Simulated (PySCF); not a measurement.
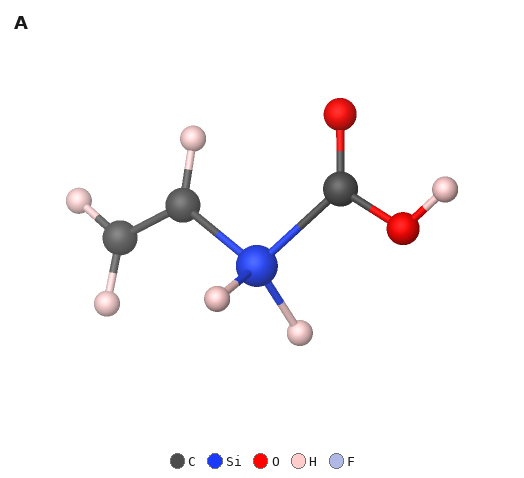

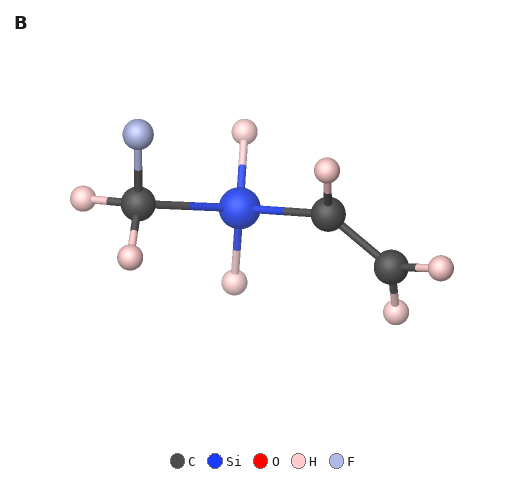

Two related species, optimised with GFN2-xTB; properties computed with PySCF 2.14.0. Both: charge 0, singlet.

### Identify both.

A is C3H6O2Si (C=C[SiH2]C(=O)O), B is C3H7FSi (C=C[SiH2]CF).

Compare them. With CAM-B3LYP/def2-SVPD: dipole moment (D), HOMO–LUMO gap (eV), HOMO energy (Kohn–Sham orbital) (eV), lowest vertical singlet excitation (eV), mean static polarisability (bohr³). With GFN2-xTB: mean Si–C length (Å), mean Si–H length (Å).

```json
{"quantity": "dipole moment (D)", "A": "1.42", "B": "1.75"}
{"quantity": "HOMO–LUMO gap (eV)", "A": "9.45", "B": "9.95"}
{"quantity": "HOMO energy (Kohn–Sham orbital) (eV)", "A": "−9.38", "B": "−9.34"}
{"quantity": "lowest vertical singlet excitation (eV)", "A": "5.09", "B": "6.79"}
{"quantity": "mean static polarisability (bohr³)", "A": "70.6", "B": "65.0"}
{"quantity": "mean Si–C length (Å)", "A": "1.900", "B": "1.902"}
{"quantity": "mean Si–H length (Å)", "A": "1.466", "B": "1.466"}
```

Each is one conformer, and no frequency run is at hand to confirm it as a minimum.

The geometry is semi-empirical. Around Si such bond lengths and angles can be off by a tenth of an ångström or more and by several degrees, and values that hang on the shape move with them.

Of two timed runs behind this (TDDFT CAM-B3LYP/def2-SVPD; inputs of 12 atoms), the shorter took 32 s of wall time and the longer 37 s, on one thread of Intel Xeon Platinum 8259CL. The hosts were shared with other jobs, which can slow a run.
